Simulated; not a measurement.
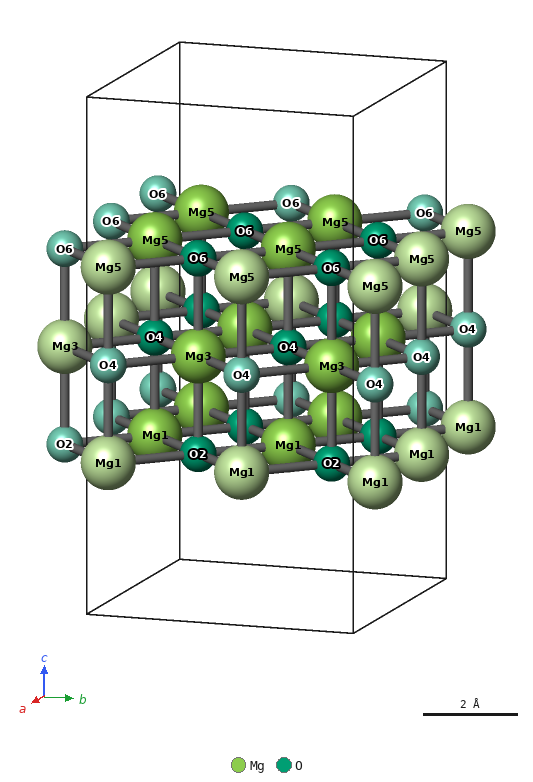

*The structure as given in the input (ball-and-stick view of the 2 × 2 repeat of the cell, with the vacuum cut short, seen slightly off an axis; neighbours outside the cell are drawn fainter; atoms are numbered from 1 in the order of the input).*

# Single-point calculation of MgO

MgO (slab, 6 atoms in the cell), set up with DFT, PBEsol, plane waves, PAW.

### The input
```yaml
crystal:
  lattice:
    - [3.0079491112, 0.0, 0.0]
    - [0.0, 3.0079491112, 0.0]
    - [0.0, 0.0, 20.2539]
  atoms:
    - { symbol: Mg, position: [0.25, 0.25, 0.3949860909] }
    - { symbol: O, position: [0.75, 0.75, 0.3949860909] }
    - { symbol: Mg, position: [0.75, 0.75, 0.5] }
    - { symbol: O, position: [0.25, 0.25, 0.5] }
    - { symbol: Mg, position: [0.25, 0.25, 0.6050139091] }
    - { symbol: O, position: [0.75, 0.75, 0.6050139091] }
kpoints:
  mp_grid: { grid: [10, 10, 1] }
scf:
  occupations: { method: fermi_dirac, width: 0.02 }
hamiltonian:
  xc: pbesol
  pseudopotentials: { kind: paw, source: jth }
output:
  forces: true
  stress: true
  eigenvalues: true
  populations: true
efield:
  axis: 3
  amplitude: 0
  dipole_correction: true
```

Machine: 2 threads of Arm Neoverse V1, 24 GiB of memory available, shared host.

Launched with:
```bash
dft run input.yaml --threads 2 --pin off --max-ram 4096MiB --backend cpu --events-out ev --progress --plain --runs-dir out
```

### What the program printed
```
Error: inconsistent input (hamiltonian.pseudopotentials.source, hamiltonian.xc, hamiltonian.pseudopotentials.xc_functional): this build's library has no table of `source: jth` for `kind: paw` and the PBEsol files: it has one for `kind: paw` and the PBE files, or for `kind: paw` and the LDA files. Leave `source` out
```

### Outcome

- outcome: refused by the program

### Diagnosis

Settings chosen away from the usual ones: hamiltonian.pseudopotentials = {"kind": "paw", "source": "jth"}, hamiltonian.xc = "pbesol". The program refused the input: “inconsistent input (hamiltonian.pseudopotentials.source, hamiltonian.xc, hamiltonian.pseudopotentials.xc_functional): this build's library has no table of `source: jth` for `kind: paw` and the PBEsol files: it has one for `kind: paw` and the PBE files, or for `kind: paw` and the LDA files. Leave `source` out”

The run behind this (6 atoms in its input) lasted 0.03 s of wall time on 2 threads of Arm Neoverse V1. The machine was shared, so the time is rough. The program was a development build.
